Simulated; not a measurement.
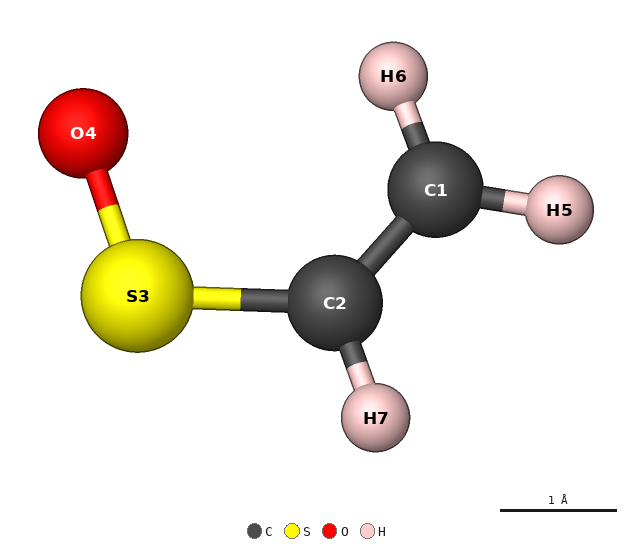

The atoms are numbered. The species has charge −1 and is a spin singlet. Computed geometry: PBE0-D4/def2-TZVPD optimisation. No frequency run is at hand to confirm it as a minimum.

Give the bond lengths.

| bond | length (Å) |
| --- | --- |
| C1–C2 | 1.352 |
| C1–H5 | 1.085 |
| C1–H6 | 1.084 |
| C2–S3 | 1.707 |
| C2–H7 | 1.092 |
| S3–O4 | 1.537 |

Time and hardware: the PBE0-D4/def2-TZVPD run behind this (7 atoms in its input) took 27 s on 2 threads of Arm Neoverse V2. The host was shared, and the program was a development build.
